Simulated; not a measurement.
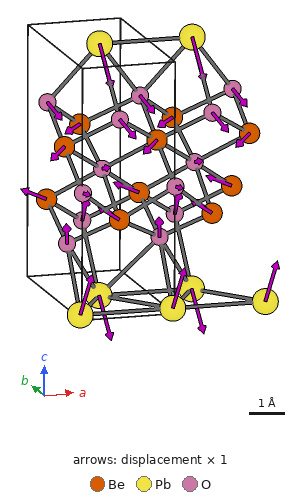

This is a relaxation of solid Be₂PbO₃ (built on the K2NaCl3-164 type type). The starting structure is drawn; purple arrows show the displacements (the part carried along by the change of the cell is left out), at their true length.

A ball-and-stick model of the cell of the calculation, reduced to other axes, repeated 2 × 1 × 1 with one cell outlined, seen slightly off an axis. Lengths and directions refer to the drawn axes.

Case: shaken.

Level of theory: DFT, PBEsol, plane waves, PAW. Settings: plane-wave cutoff 420 eV; k-point mesh 8 × 8 × 2; occupations fermi dirac; smearing width 0.05 eV; no spin polarisation; cell and atoms relaxed; force threshold 0.01 eV/Å; at most 120 steps.

**Atoms of which element are displaced furthest, and by how much?**

Lead: up to 1.49 Å, against 0.91 Å for oxygen.

**What happened in the run?**

Over 26 accepted moves (31 points after the start) the energy falls by 710 meV per atom. The largest force component goes from 2.2 to 0.0016 eV/Å. The pressure goes from 5.35 to 0.02 GPa. The line search rejected the trial step at point 12 of the run. At 4 points the geometry stayed and the basis and grid were re-selected for the new cell (energy shift of 76.4 meV per atom at most each time). The atom that moves furthest relative to the cell is a Pb atom (1.49 Å along [1 0 −2]). By element the largest moves are Pb 1.49 Å, O 0.91 Å, Be 0.85 Å. The volume changes by +24.6 %, with a 2.846 → 3.815 Å (+34.1 %), b 4.993 → 3.816 Å (−23.6 %), c 7.672 → 9.325 Å (+21.5 %), α 90.5° → 90.0°, β 90.8° → 90.0°, γ 90.8° → 90.0°. Some distances before and after: O–Pb 2.430 → 4.593 Å, O–Pb 2.453 → 4.593 Å, O–Pb 2.555 → 4.592 Å, O–Pb 2.595 → 4.592 Å. New bonds form: O–Pb (3.81 → 2.32 Å), O–Pb (3.83 → 2.31 Å). Bonds break: Be–O (1.80 → 3.25 Å), Be–O (1.88 → 3.09 Å), Be–O (1.94 → 3.09 Å), Be–O (1.98 → 3.11 Å). Among the angles between lasting bonds that change: O–Be–O 175.7° → 105.1°, O–Be–O 172.5° → 105.1°, Be–O–Be 175.8° → 109.2°. The space group (tolerance 0.01 Å) goes from P1 (No. 1) to P-42_1m (No. 113).

The PBEsol relaxation behind this (12 atoms in its input) needed 9.8 min of wall time on one NVIDIA H100 GPU, with 2 threads of AMD EPYC 7R13 (Zen 3). The host was shared with other jobs. The program was a development build.
